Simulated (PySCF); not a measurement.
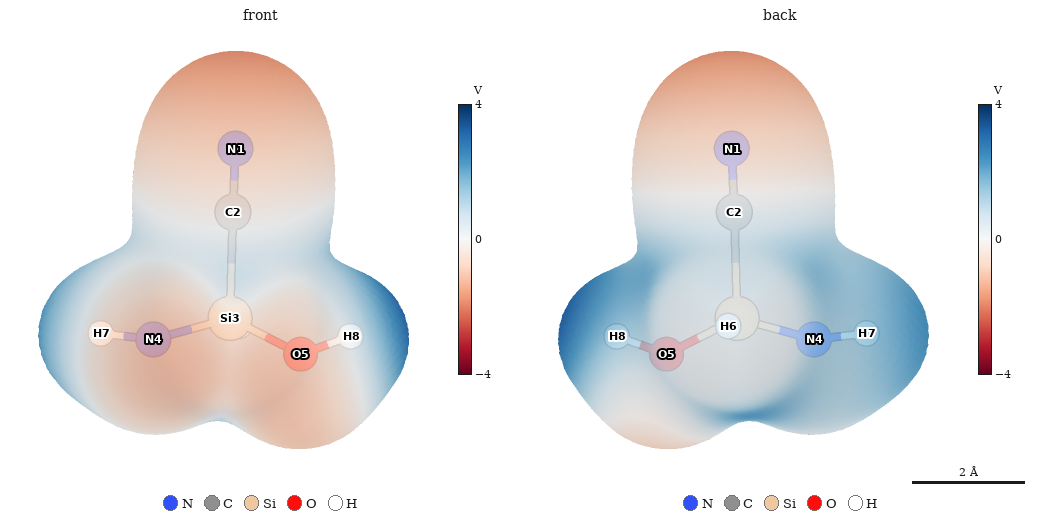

Figure 1: CH3N2OSi (doublet). The electrostatic potential painted on the density surface at 0.002 e/bohr³, seen from the front and from behind; the colour scale runs from red (negative) to blue (positive).

Geometry: GFN2-xTB.

The calculation used UKS B3LYP, pcH-1 on C H N O Si, non-relativistic, mean-field spin-orbit, GIAO (PySCF 2.14.0, density-fitted response routines).

Input file:

```
{"job": {"kind": "epr", "basis": "pcH-1"}, "charge": 0, "multiplicity": 2}
N     -1.645285     2.014994     0.436516
C     -0.941375     1.155644     0.179973
Si     0.254367    -0.256316    -0.295787
N     -0.532638    -1.572888     0.357080
O      1.636965    -0.062845     0.518808
H      0.449475     0.001896    -1.723847
H     -1.317666    -2.035269    -0.069134
H      2.105215     0.764198     0.571826
```

Launched as:

```sh
OMP_NUM_THREADS=1 python probes_run.py task.json out
```

Question: Describe the electrostatic potential map.

Answer: The most negative region (about −1.8 V) lies over N1, the most positive (about +3.1 V) over H8. N1 is a likely acceptor of a hydrogen bond.

Run time: the PySCF run behind this (8 atoms in its input) took 17 s on one thread of Arm Neoverse V2, with a peak memory of 0.64 GiB. The host was shared with other jobs.
